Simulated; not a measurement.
The compound is ReS2 (1T sheet).

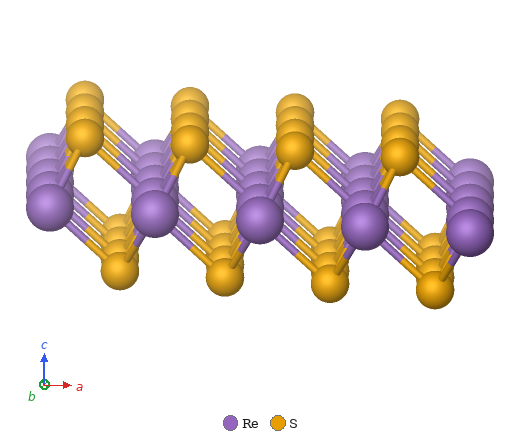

The structure (rhenium purple, sulfur orange). 4×4×1 cells are drawn. Some periodic images of atoms are drawn too.

The cell holds 3 atoms: 1 Re and 2 S. Its edges and angles: a = 3.103 Å, b = 3.103 Å, c = 29.617 Å, α = 90.0°, β = 90.0°, γ = 120.0°. Vacuum lies along c.

```xyz
3
Lattice="0.0000 2.1944 2.1944 2.1944 -2.1944 0.0000 17.0995 17.0995 -17.0995" Properties=species:S:1:pos:R:3
Re    5.4584    5.4584   -5.4584
S     7.8624    5.6679   -5.6679
S     5.2489    5.2489   -3.0545
```

The structure was relaxed with PBE. The structure was generated from a model, not taken from a measurement. The runs that relaxed it are not among those shown. The program's search for lower electronic states was switched off, so nothing shows that the state found is the lowest. Spin-orbit coupling is left out unless a run names it. PAW set soft_2, made with PBE.

A constrained-RPA run (non-magnetic PBE; Re t2g + anion p, bands v8 to c1, 6×6×1 mesh, medium accuracy) builds 9 functions on bands 9.3 eV wide, with 15.0 electrons in the window. The bare on-site interaction is 13.2 eV and the bare J 0.54 eV.

**Question.** Estimate U, U′ and J.

On the Re t2g shell, U = 3.98 eV (30 % of the bare value), U′ = 3.16 eV, J = 0.39 eV.

The parent state is non-magnetic and the interaction static (zero frequency); U depends on the window and the orbitals, so it belongs to this model alone. Spin-orbit coupling, which is strong for atoms this heavy, is left out. A window that holds the anion p bands defines a model with explicit ligands; its U belongs to that model and is not the U of DFT+U.

Cost of the run (SCF and constrained RPA, PBE, ReS2, 3 atoms, k-mesh 12×12×1, cutoff 420 eV, screening k-mesh 6×6×1): 93 s of wall time on 8 threads of Arm Neoverse V2, shared host.

[Paths, hosts, dates, memory and timing lines, banners, echoed tables and standing remarks are left out of the program output.]

[Logs are printed without paths, hosts, clocks, repeated set-up lines and the standing remarks that a program may print on its own settings, such as how far it seeks lower states.]

[Runs of the session that timed out or met a known fault of the program may be left out.]

[Hosts, paths, dates, database ids (printed as entryN), source tags and the programs' standing remarks are cut or masked in the printed files.]
